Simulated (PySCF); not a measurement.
C₃H₁₂N₂Si₂ (SMILES C/C=N\[SiH2]N(C)[SiH3])

The calculation's input:

```
{"job": {"kind": "uv", "xc": "CAM-B3LYP", "basis": "def2-SVPD", "nstates": 8, "ntriplets": 3}, "charge": 0, "multiplicity": 1}
C     -3.086065     0.162689     1.191829
C     -2.492654    -0.182502    -0.132928
N     -1.348890     0.079919    -0.558482
Si     0.033198     0.912589     0.037027
N      1.365358    -0.143077    -0.320438
C      1.366901    -0.780114    -1.623520
Si     2.882277    -0.127462     0.509153
H     -2.370792     0.700392     1.806564
H     -3.399318    -0.748502     1.699492
H     -3.973254     0.775757     1.038531
H     -3.163404    -0.730646    -0.802082
H      0.039018     2.149906    -0.754270
H      0.149448     1.205923     1.466364
H      1.827253    -0.138978    -2.382144
H      1.930084    -1.713432    -1.585273
H      0.346797    -0.997969    -1.930485
H      3.391101    -1.503223     0.490144
H      2.633309     0.338221     1.868498
H      3.859829     0.749758    -0.153921
```

Run with:

```sh
OMP_NUM_THREADS=1 python probes_run.py task.json out
```

Geometry: GFN2-xTB.

All numbers below come from CAM-B3LYP/def2-SVPD, SCF density, gas phase (PySCF 2.14.0).

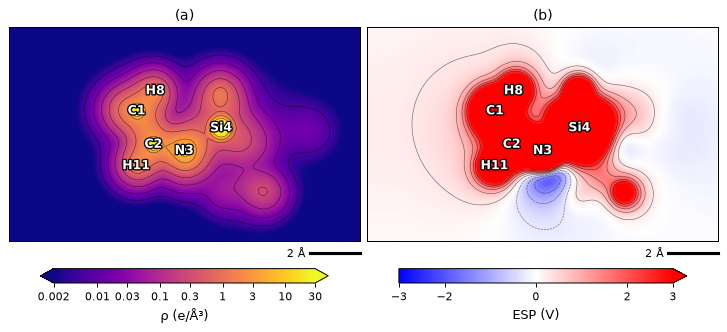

Figure 1. (a) total electron density; (b) molecular electrostatic potential on the plane of atoms C1, C2 and H11.

Describe what can be read from this map.

The plane passes through C, N, Si and H nuclei.
C–N (1.25 Å): the density is about 2.9 e/Å³ at the midpoint.
C–C (1.49 Å): the density is about 1.8 e/Å³ at the midpoint.
Si–N (1.72 Å): the density is about 1.1 e/Å³ at the midpoint.
C–H (1.09 Å): ρ at the midpoint is about 2 e/Å³.
In this plane, outside the dense part of the molecule, the potential is most negative (−1.9 V) near N3.

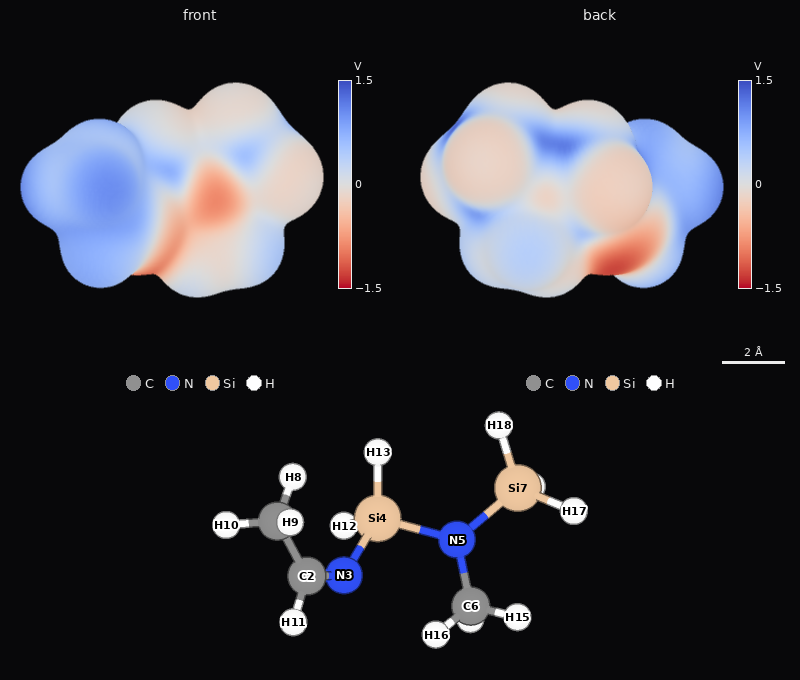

Figure 2. The molecular electrostatic potential painted on the density surface at 0.002 e/bohr³, seen from the front and from behind; the colour scale runs from red (negative) to blue (positive). The bare structure is drawn below in the same view.

Which sites attract a positive test charge, and which a negative one?

A positive charge is drawn to the negative regions and a negative charge to the positive ones. The most negative region (about −1.2 V) lies over N3, the most positive (about +1.1 V) over Si4 and Si7. N3 is a likely acceptor of a hydrogen bond.

What dipole moment does the calculation give?

Its dipole moment is 2.11 D.

Timing: the TDDFT CAM-B3LYP/def2-SVPD run behind this (19 atoms in its input) took 2.2 min (wall time) on one thread of Arm Neoverse N1, with a peak memory of 1.1 GiB. The host was shared, so the time is rough.
